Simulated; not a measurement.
# Ru: geometry relaxation

Ru (P6₃/mmc, 2 atoms in the cell), computed with DFT, LDA, plane waves, PAW, no spin polarisation.

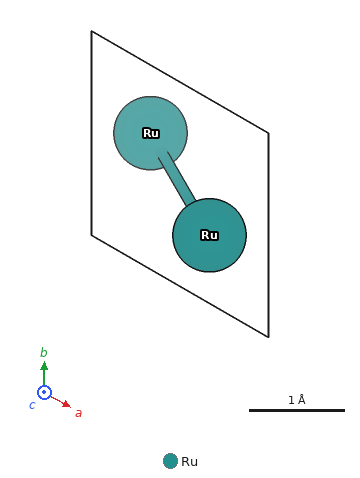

The input geometry (ball-and-stick view of the cell of the calculation, along the c axis). An atom can appear more than once, as a periodic image. Near neighbours in the periodic cell (some may lie outside the picture): Ru has 12 Ru at 2.10 to 2.15 Å.

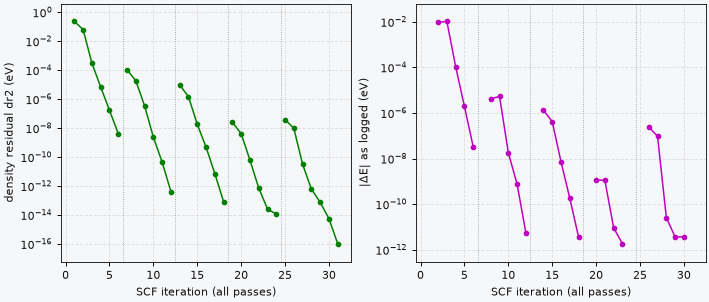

Convergence of the self-consistent field: density residual dr2 and size of the energy change against the SCF iteration. The dotted lines part the SCF passes of the relaxation: geometry steps, rejected trials and re-solves on a re-selected basis. The 5 passes take 6 to 7 iterations each, 31 in all.

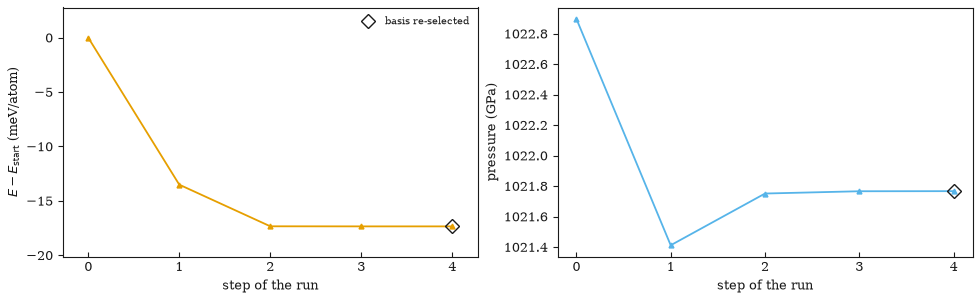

Progress of the relaxation, step by step (the first geometry is step 0 here and step 1 in the log).

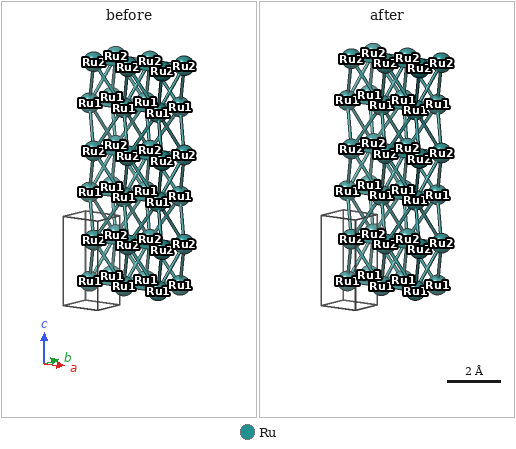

Before (left) and after (right) the relaxation, at one scale (ball-and-stick view of the cell of the calculation, repeated 3 × 2 × 3, seen slightly off an axis). No atom moves by more than 0.005 Å relative to the cell. The drawn cell changes at constant volume: a = b 2.151 → 2.137 Å (−0.6 %), c 3.398 → 3.441 Å (+1.3 %). Distances before and after: Ru1–Ru1 2.151 → 2.137 Å, Ru1–Ru2 2.104 → 2.117 Å. The space group stays P6_3/mmc (No. 194). After 3 geometry steps the energy has fallen by 17.3 meV per atom. All forces vanish by symmetry, so only the cell relaxes. Pressure: 1022.90 GPa at the start and 1021.77 GPa at the end. A last SCF at the same geometry on a re-selected plane-wave basis shifts the energy by next to nothing (0.0 meV per atom). (Atoms are counted from 1 in the order of the input.)

The input that produced these results follows, with the program's output.

## Input file
```yaml
crystal:
  lattice:
    - [2.1506706747, 0.0, 0.0]
    - [-1.0753353373, 1.8625354394, 0.0]
    - [0.0, 0.0, 3.3982316231]
  atoms:
    - { symbol: Ru, position: [0.3333333333, 0.6666666667, 0.25] }
    - { symbol: Ru, position: [0.6666666667, 0.3333333333, 0.75] }
kpoints:
  mp_grid: { grid: [18, 18, 10] }
scf:
  occupations: { method: fermi_dirac, width: 0.08 }
  initial_density: { chi_scale: 0.0 }
hamiltonian:
  xc: lda
  pseudopotentials: { kind: paw }
output:
  forces: true
  stress: true
relax:
  f_tol: 0.005
  max_steps: 30
  cell: { stress_tol: 0.49, fix: [volume] }
basis:
  ecutwfc: "40.4 Ry"
```

Command:
```bash
dft run input.yaml --threads 1 --pin off --max-ram 2048MiB --backend cpu --events-out ev --progress --plain --runs-dir out
```

## Log
```
Engine: dft, aarch64-unknown-linux-gnu
Pseudopotentials: kind: paw
Pseudopotential: Ru, paw, valence charge 16, recommended cutoff 420 eV (normal), Ru.paw
Functional definition: SPW92
  exchange = slater_x
  correlation = pw_c
Crystal: 2 atoms, lattice volume = 13.612 Å³
Basis set: ecut = 549.6700021689576 eV, 391 PW (Γ)
Bands: 20, of which v1, the nominal top of the filled ones, is band 16 counted from 1 (15 counted from 0)
Symmetry: 24 space group operations
Space group: P63/mmc (ITA 194), of the structure as read, at distance tolerance 2.4e-5 Å
k-points: 222 of 3240
Non-local potential: Ru, projectors of the file, l = 0: 3, l = 1: 2, l = 2: 2, l = 3: 1
PAW form: soft (Blöchl's): semilocal exchange-correlation on the pseudo side does not see the compensation charge
PAW frozen core: Ru, regenerated for the run's functional, and the local potential with it (the file was generated under x = pbe(κ = 0.804, μ = 0.2195149727645171), c = pbe(β = 0.06672455060314922))
PAW one-centre angular grid: Ru, 590 points (default); XC on 64 Gauss nodes
Initial density: superposition of atomic densities (chi_scale 0, normalization cell)
Initial wavefunctions: pseudopotential atomic-orbital guess
Functional: x = slater, c = lda
SCF iter   1: F=—  HF=-11494.070717 eV  |F-HF|=—  |Δ(HF+E_count)|=         —  Δρ=6.67e-2  dr2=2.33e-1  ethr=3.10e-3  ⟨swp⟩=5.8  Hψ=21390  notcnv=0
preconditioner: auto → none  [metal: Δε(μ)=0.012 eV  Ē_g=30.244 eV  σ=0.080 eV  W_gap=0.04  n_scr=2 (ndim 8)  ℏωp=53.3 eV  f_vac=0.000  D(μ)=0.50/eV (n_scr^D=2)  sad-step TF]
SCF iter   2: F=—  HF=-11494.080193 eV  |F-HF|=—  |Δ(HF+E_count)|=   9.48e-3  Δρ=3.70e-2  dr2=6.24e-2  ethr=7.27e-4  ⟨swp⟩=2.2  Hψ=7547  notcnv=0  defer=26
SCF iter   3: F=—  HF=-11494.090610 eV  |F-HF|=—  |Δ(HF+E_count)|=   1.04e-2  Δρ=2.45e-3  dr2=3.01e-4  ethr=1.95e-4  ⟨swp⟩=2.0  Hψ=7065  notcnv=0  defer=26
SCF iter   4: F=—  HF=-11494.090718 eV  |F-HF|=—  |Δ(HF+E_count)|=   1.08e-4  Δρ=3.50e-4  dr2=6.78e-6  ethr=9.39e-7  ⟨swp⟩=2.0  Hψ=7986  notcnv=0  defer=26
SCF iter   5: F=—  HF=-11494.090719 eV  |F-HF|=—  |Δ(HF+E_count)|=   1.93e-6  Δρ=5.12e-5  dr2=1.68e-7  ethr=2.12e-8  ⟨swp⟩=2.0  Hψ=8005  notcnv=0  defer=26
SCF iter   6: F=-11494.090719 eV  HF=-11494.090719 eV  |F-HF|=2.12e-9  |Δ(HF+E_count)|=   3.29e-8  Δρ=8.00e-6  dr2=4.15e-9  ethr=3.13e-10  ⟨swp⟩=5.0  Hψ=17283  notcnv=0
SCF 1 converged in 6 iterations: F = -11494.090719 eV  dr2 = 4.15e-9
  greatest PAW one-centre occupation: 1.017 electrons in one spin orbital (limit 2), on the Ru atom at site 1 (counted from 0), in its partial waves of l = 1
relax step   1: F+E_penalty+E_count = -11494.09071944 eV  Δ(F+E_penalty+E_count) = +0.000e0 eV  max|allowed force component| = 2.776e-17 eV/Å  Δτ_max = 0.0000 Å  P = +1022.898 GPa  Ω = 13.612 Å³  fix = [volume]  reactions: volume +1022.898 GPa  (6 SCF iters, dr2 threshold 1.00e-7 eV, accepted)
Initial density: handed on by an earlier stage of this run
Initial wavefunctions: those handed on with the density
iter 1 solved again at ethr=5.10e-7 eV; its pass at ethr=3.10e-3 eV (dr2=1.63e-4 eV) is discarded
SCF iter   1: F=—  HF=-11494.117735 eV  |F-HF|=—  |Δ(HF+E_count)|=         —  Δρ=1.81e-3  dr2=1.08e-4  ethr=5.10e-7  ⟨swp⟩=3.0  Hψ=30566  notcnv=0
preconditioner: auto → none  [metal: Δε(μ)=0.028 eV  Ē_g=30.194 eV  σ=0.080 eV  W_gap=0.09  n_scr=2 (ndim 8)  ℏωp=53.3 eV  f_vac=0.000  D(μ)=0.67/eV (n_scr^D=2)]
SCF iter   2: F=—  HF=-11494.117730 eV  |F-HF|=—  |Δ(HF+E_count)|=   4.14e-6  Δρ=8.65e-4  dr2=1.84e-5  ethr=3.36e-7  ⟨swp⟩=2.2  Hψ=7279  notcnv=0
SCF iter   3: F=—  HF=-11494.117736 eV  |F-HF|=—  |Δ(HF+E_count)|=   5.35e-6  Δρ=8.93e-5  dr2=3.42e-7  ethr=5.76e-8  ⟨swp⟩=1.1  Hψ=4689  notcnv=0
iter 4 did not close the SCF: its close was put off for the readings that it lacked (scf_convergence_deferred on its scf_iter line)
SCF iter   4: F=-11494.117736 eV  HF=-11494.117736 eV  |F-HF|=7.40e-10  |Δ(HF+E_count)|=   1.79e-8  Δρ=1.05e-5  dr2=2.33e-9  ethr=1.07e-9  ⟨swp⟩=2.1  Hψ=7944  notcnv=0
iter 5 did not close the SCF: its close was put off for the readings that it lacked (scf_convergence_deferred on its scf_iter line)
SCF iter   5: F=-11494.117736 eV  HF=-11494.117736 eV  |F-HF|=1.27e-11  |Δ(HF+E_count)|=  7.48e-10  Δρ=1.60e-6  dr2=4.43e-11  ethr=7.29e-12  ⟨swp⟩=2.5  Hψ=8289  notcnv=0
SCF iter   6: F=-11494.117736 eV  HF=-11494.117736 eV  |F-HF|=3.64e-12  |Δ(HF+E_count)|=  5.46e-12  Δρ=1.06e-7  dr2=4.02e-13  ethr=1.00e-12  ⟨swp⟩=1.0  Hψ=9793  notcnv=0
SCF 2 converged in 6 iterations: F = -11494.117736 eV  dr2 = 4.02e-13
  greatest PAW one-centre occupation: 1.016 electrons in one spin orbital (limit 2), on the Ru atom at site 1 (counted from 0), in its partial waves of l = 1
relax step   2: F+E_penalty+E_count = -11494.11773574 eV  Δ(F+E_penalty+E_count) = -2.702e-2 eV  max|allowed force component| = 2.776e-17 eV/Å  Δτ_max = 0.0000 Å  P = +1021.412 GPa  Ω = 13.612 Å³  energy of the carried Pulay correction = +7.671e-6 eV  fix = [volume]  reactions: volume +1021.412 GPa  (6 SCF iters, dr2 threshold 2.00e-7 eV, accepted)
iter 1 solved again at ethr=3.05e-8 eV; its pass at ethr=3.10e-3 eV (dr2=9.75e-6 eV) is discarded
SCF iter   1: F=—  HF=-11494.125393 eV  |F-HF|=—  |Δ(HF+E_count)|=         —  Δρ=5.15e-4  dr2=9.55e-6  ethr=3.05e-8  ⟨swp⟩=3.0  Hψ=29661  notcnv=0
preconditioner: auto → none  [metal: Δε(μ)=0.044 eV  Ē_g=30.198 eV  σ=0.080 eV  W_gap=0.14  n_scr=2 (ndim 8)  ℏωp=53.3 eV  f_vac=0.000  D(μ)=0.61/eV (n_scr^D=2)]
SCF iter   2: F=—  HF=-11494.125392 eV  |F-HF|=—  |Δ(HF+E_count)|=   1.31e-6  Δρ=2.36e-4  dr2=1.46e-6  ethr=2.98e-8  ⟨swp⟩=2.1  Hψ=7609  notcnv=0
iter 3 did not close the SCF: its close was put off for the readings that it lacked (scf_convergence_deferred on its scf_iter line)
SCF iter   3: F=-11494.125393 eV  HF=-11494.125393 eV  |F-HF|=5.37e-9  |Δ(HF+E_count)|=   4.19e-7  Δρ=2.65e-5  dr2=1.83e-8  ethr=4.56e-9  ⟨swp⟩=2.2  Hψ=7843  notcnv=0
iter 4 did not close the SCF: its close was put off for the readings that it lacked (scf_convergence_deferred on its scf_iter line)
SCF iter   4: F=-11494.125393 eV  HF=-11494.125393 eV  |F-HF|=3.40e-10  |Δ(HF+E_count)|=   7.29e-9  Δρ=2.77e-6  dr2=4.85e-10  ethr=5.73e-11  ⟨swp⟩=2.8  Hψ=8003  notcnv=0
iter 5 did not close the SCF: its close was put off for the readings that it lacked (scf_convergence_deferred on its scf_iter line)
SCF iter   5: F=-11494.125393 eV  HF=-11494.125393 eV  |F-HF|=7.28e-12  |Δ(HF+E_count)|=  1.82e-10  Δρ=5.81e-7  dr2=7.15e-12  ethr=1.52e-12  ⟨swp⟩=2.0  Hψ=7248  notcnv=0
SCF iter   6: F=-11494.125393 eV  HF=-11494.125393 eV  |F-HF|=0.00e0  |Δ(HF+E_count)|=  3.64e-12  Δρ=6.86e-8  dr2=8.18e-14  ethr=1.00e-12  ⟨swp⟩=1.0  Hψ=9768  notcnv=0
SCF 3 converged in 6 iterations: F = -11494.125393 eV  dr2 = 8.18e-14
relax step   3: F+E_penalty+E_count = -11494.12539253 eV  Δ(F+E_penalty+E_count) = -7.657e-3 eV  max|allowed force component| = 6.534e-17 eV/Å  Δτ_max = 0.0000 Å  P = +1021.751 GPa  Ω = 13.612 Å³  energy of the carried Pulay correction = +5.283e-6 eV  fix = [volume]  reactions: volume +1021.751 GPa  (6 SCF iters, dr2 threshold 2.00e-7 eV, accepted)
iter 1 solved again at ethr=2.02e-10 eV; its pass at ethr=3.10e-3 eV (dr2=6.48e-8 eV) is discarded
SCF iter   1: F=—  HF=-11494.125409 eV  |F-HF|=—  |Δ(HF+E_count)|=         —  Δρ=2.67e-5  dr2=2.52e-8  ethr=2.02e-10  ⟨swp⟩=4.1  Hψ=27819  notcnv=0
preconditioner: auto → none  [metal: Δε(μ)=0.047 eV  Ē_g=30.198 eV  σ=0.080 eV  W_gap=0.15  n_scr=2 (ndim 8)  ℏωp=53.3 eV  f_vac=0.000  D(μ)=0.61/eV (n_scr^D=2)]
iter 2 did not close the SCF: its close was put off for the readings that it lacked (scf_convergence_deferred on its scf_iter line)
SCF iter   2: F=-11494.125409 eV  HF=-11494.125409 eV  |F-HF|=8.37e-10  |Δ(HF+E_count)|=   1.16e-9  Δρ=1.26e-5  dr2=4.10e-9  ethr=7.86e-11  ⟨swp⟩=2.3  Hψ=7360  notcnv=0
iter 3 did not close the SCF: its close was put off for the readings that it lacked (scf_convergence_deferred on its scf_iter line)
SCF iter   3: F=-11494.125409 eV  HF=-11494.125409 eV  |F-HF|=7.28e-12  |Δ(HF+E_count)|=   1.09e-9  Δρ=1.34e-6  dr2=6.12e-11  ethr=1.28e-11  ⟨swp⟩=1.7  Hψ=6456  notcnv=0
iter 4 did not close the SCF: its close was put off for the readings that it lacked (scf_convergence_deferred on its scf_iter line)
SCF iter   4: F=-11494.125409 eV  HF=-11494.125409 eV  |F-HF|=3.64e-12  |Δ(HF+E_count)|=  9.09e-12  Δρ=1.26e-7  dr2=7.25e-13  ethr=1.00e-12  ⟨swp⟩=1.4  Hψ=5040  notcnv=0
iter 5 did not close the SCF: its close was put off for the readings that it lacked (scf_convergence_deferred on its scf_iter line)
SCF iter   5: F=-11494.125409 eV  HF=-11494.125409 eV  |F-HF|=1.82e-12  |Δ(HF+E_count)|=  1.82e-12  Δρ=3.11e-8  dr2=2.58e-14  ethr=1.00e-12  ⟨swp⟩=1.0  Hψ=4440  notcnv=0
SCF iter   6: F=-11494.125409 eV  HF=-11494.125409 eV  |F-HF|=0.00e0  |Δ(HF+E_count)|=    0.00e0  Δρ=1.27e-8  dr2=1.13e-14  ethr=1.00e-12  ⟨swp⟩=1.0  Hψ=9768  notcnv=0
SCF 4 converged in 6 iterations: F = -11494.125409 eV  dr2 = 1.13e-14
relax step   4: F+E_penalty+E_count = -11494.12540864 eV  Δ(F+E_penalty+E_count) = -1.611e-5 eV  max|allowed force component| = 2.544e-17 eV/Å  Δτ_max = 0.0000 Å  P = +1021.766 GPa  Ω = 13.612 Å³  energy of the carried Pulay correction = +5.165e-6 eV  fix = [volume]  reactions: volume +1021.766 GPa  (6 SCF iters, dr2 threshold 2.00e-7 eV, accepted)
Initial wavefunctions: pseudopotential atomic-orbital guess (no wavefunctions were taken with the density)
iter 1 solved again at ethr=2.91e-9 eV; its pass at ethr=3.10e-3 eV (dr2=9.30e-7 eV) is discarded
SCF iter   1: F=—  HF=-11494.125410 eV  |F-HF|=—  |Δ(HF+E_count)|=         —  Δρ=1.25e-4  dr2=3.84e-8  ethr=2.91e-9  ⟨swp⟩=4.6  Hψ=37434  notcnv=0
SCF iter   2: F=—  HF=-11494.125410 eV  |F-HF|=—  |Δ(HF+E_count)|=   2.45e-7  Δρ=6.24e-5  dr2=9.53e-9  ethr=1.20e-10  ⟨swp⟩=1.8  Hψ=4891  notcnv=0
iter 3 did not close the SCF: its close was put off for the readings that it lacked (scf_convergence_deferred on its scf_iter line)
SCF iter   3: F=-11494.125410 eV  HF=-11494.125410 eV  |F-HF|=2.18e-11  |Δ(HF+E_count)|=   9.41e-8  Δρ=6.37e-7  dr2=3.13e-11  ethr=2.98e-11  ⟨swp⟩=1.1  Hψ=4482  notcnv=0
iter 4 did not close the SCF: its close was put off for the readings that it lacked (scf_convergence_deferred on its scf_iter line)
SCF iter   4: F=-11494.125410 eV  HF=-11494.125410 eV  |F-HF|=0.00e0  |Δ(HF+E_count)|=  2.55e-11  Δρ=1.22e-7  dr2=6.18e-13  ethr=1.00e-12  ⟨swp⟩=2.0  Hψ=5807  notcnv=0
iter 5 did not close the SCF: its close was put off for the readings that it lacked (scf_convergence_deferred on its scf_iter line)
SCF iter   5: F=-11494.125410 eV  HF=-11494.125410 eV  |F-HF|=3.64e-12  |Δ(HF+E_count)|=  3.64e-12  Δρ=3.68e-8  dr2=7.46e-14  ethr=1.00e-12  ⟨swp⟩=1.0  Hψ=4440  notcnv=0
iter 6 did not close the SCF: its close was put off for the readings that it lacked (scf_convergence_deferred on its scf_iter line)
SCF iter   6: F=-11494.125410 eV  HF=-11494.125410 eV  |F-HF|=0.00e0  |Δ(HF+E_count)|=  3.64e-12  Δρ=8.06e-9  dr2=5.57e-15  ethr=1.00e-12  ⟨swp⟩=1.0  Hψ=4440  notcnv=0
SCF iter   7: F=-11494.125410 eV  HF=-11494.125410 eV  |F-HF|=3.64e-12  |Δ(HF+E_count)|=    0.00e0  Δρ=1.51e-9  dr2=1.02e-16  ethr=1.00e-12  ⟨swp⟩=1.6  Hψ=10623  notcnv=0
SCF 5 converged in 7 iterations: F = -11494.125410 eV  dr2 = 1.02e-16
relax step   5: F+E_penalty+E_count = -11494.12541046 eV  Δ(F+E_penalty+E_count) = -1.819e-6 eV  max|allowed force component| = 2.544e-17 eV/Å  Δτ_max = 0.0000 Å  P = +1021.767 GPa  Ω = 13.612 Å³  fix = [volume]  reactions: volume +1021.767 GPa  stress off target by 3.83e-2 GPa on what of the cell is left free  SCF on the basis re-selected at this cell (its energy is not comparable with the rows above)  (7 SCF iters)
basis re-selected at this cell: Δ(F+E_penalty+E_count) = -1.819e-6 eV, ΔP = +0.001 GPa vs the last step (what re-selecting the basis moved, of the pressure what is left beyond the Pulay correction that the steps carried, after the strain that the cell walked since its last selection, with what the two solves' SCF thresholds leave and, on support functions, any second-order correction that the steps lacked; it is no measure of the basis error at this ecutwfc). This SCF's stress stands 3.83e-2 GPa from its target on what of the cell is left free (relax.cell.stress_tol is 4.90e-1 GPa) and its largest allowed force component is 2.54e-17 eV/Å (relax.f_tol is 5.00e-3 eV/Å): within both
SCF converged after 7 iterations
Free energy (F): -11494.125410 eV
Harris-Foulkes:  -11494.125410 eV  (|F-HF|=3.64e-12)
Internal energy: -11494.112483 eV  (E = F + TS)
E sigma→0 (E₀):  -11494.118947 eV
Entropy (-TS):   -0.012927 eV (-6.463 meV/atom)
Fermi energy:    51.147249 eV
--- Per-component energies (eV) ---
  E_band       = 665.680496
  E_kinetic    = 1146.232112
  E_local      = -1076.693291  (includes V_loc(G=0)·N_el)
  E_nonlocal   = 740.451924
  E_hartree    = 424.536398
  E_xc         = -408.646883
  E_vxc        = -516.707061  (∫ρ·V_xc dr)
  E_paw        = -6703.344859  (= ΣΔE_a)
  E_vpaw       = -476.675993  (= ΣTr[D̂ρ^β])
  E_aug_tail   = 0.000011  (compensation charges beyond the density's cutoff)
  E_ewald      = -5617.791264
  E_core_change = 1.143370  (= ΣΔE_core)
  E_smearing   = -0.012927  (= −TS)
  E_closure    = -0.000000  (closes the sum)
  Σ components = -11494.125410   (vs F -11494.125410, Δ=0.00e0)
--- Forces (eV/Å), atoms counted from 1 ---
  atom   1  Ru     0.00000000     0.00000000     0.00000000
  atom   2  Ru    -0.00000000    -0.00000000    -0.00000000
  max |Σ_I F_I| component: 4.63e-18 eV/Å
--- Stress (GPa, compression-positive) ---
     1021.747642       0.000000       0.000000
        0.000000    1021.747642       0.000000
        0.000000       0.000000    1021.805058
  P = ⅓ Tr σ = 1021.7668 GPa (10217.668 kbar)
--- Relaxed structure (4 steps of the walk, 4 accepted, 1 SCFs on fresh bases) ---
  F+E_penalty+E_count = -11494.12541046 eV   max|allowed force component| = 2.544e-17 eV/Å   (the final SCF, on the basis selected at the relaxed cell)
  cell:  # Å, volume = 13.6123 Å³
    - [2.137229611636867, -2.8687100290333903e-11, 3.64297800029171e-33]
    - [-1.0686148057935896, 1.85089513741222, 3.799762034406025e-33]
    - [5.756196515343244e-33, 1.0256080299163161e-32, 3.441109068880368]
  atoms:
    - { symbol: Ru, position: [0.33333333333333326, 0.6666666666666665, 0.24999999999999997] }
    - { symbol: Ru, position: [0.6666666666666665, 0.33333333333333326, 0.75] }
```

## Trajectory as extended XYZ (Å, eV, eV/Å), 5 frames, from step=1 to step=5
```
2
Lattice="2.1507 0.0000 0.0000 -1.0753 1.8625 0.0000 0.0000 0.0000 3.3982" Properties=species:S:1:pos:R:3:forces:R:3 step=1 energy=-11494.09072 pressure_GPa=1022.90
Ru    0.0000    1.2417    0.8496    0.0000   0.0000   0.0000
Ru    1.0753    0.6208    2.5487    0.0000   0.0000   0.0000
2
Lattice="2.1308 0.0000 0.0000 -1.0654 1.8453 0.0000 0.0000 0.0000 3.4619" Properties=species:S:1:pos:R:3:forces:R:3 step=2 energy=-11494.11774 pressure_GPa=1021.41
Ru    0.0000    1.2302    0.8655    0.0000   0.0000   0.0000
Ru    1.0654    0.6151    2.5964    0.0000   0.0000   0.0000
2
Lattice="2.1369 0.0000 0.0000 -1.0685 1.8506 0.0000 0.0000 0.0000 3.4421" Properties=species:S:1:pos:R:3:forces:R:3 step=3 energy=-11494.12539 pressure_GPa=1021.75
Ru    0.0000    1.2338    0.8605    0.0000   0.0000   0.0000
Ru    1.0685    0.6169    2.5816    0.0000   0.0000   0.0000
2
Lattice="2.1372 0.0000 0.0000 -1.0686 1.8509 0.0000 0.0000 0.0000 3.4411" Properties=species:S:1:pos:R:3:forces:R:3 step=4 energy=-11494.12541 pressure_GPa=1021.77
Ru    0.0000    1.2339    0.8603    0.0000   0.0000   0.0000
Ru    1.0686    0.6170    2.5808    0.0000   0.0000   0.0000
2
Lattice="2.1372 0.0000 0.0000 -1.0686 1.8509 0.0000 0.0000 0.0000 3.4411" Properties=species:S:1:pos:R:3:forces:R:3 step=5 energy=-11494.12541 pressure_GPa=1021.77
Ru    0.0000    1.2339    0.8603    0.0000   0.0000   0.0000
Ru    1.0686    0.6170    2.5808    0.0000   0.0000   0.0000
```

## Key numbers

```csv
quantity,value
outcome,converged
space group (tolerance 0.01 Å),P6₃/mmc (194)
electrons treated,32
free energy,−11494.1254 eV
Fermi energy,51.147 eV
pressure,1021.77 GPa
final volume,13.61 Å³
largest force (length of the vector) at the end,under 0.001 eV/Å
final cell,"a = 2.137 Å, b = 2.137 Å, c = 3.441 Å, α = 90.00°, β = 90.00°, γ = 120.00°"
hardware,"1 thread of Arm Neoverse V1, 112 GiB of memory available, shared host"
wall time,24 s
peak memory,0.34 GiB
```

## Notes

Settings chosen away from the usual ones: scf.initial_density.chi_scale = 0.0, basis.ecutwfc = "40.4 Ry". The cell is under a pressure of 1022 GPa at this level, so it is not at its equilibrium volume.
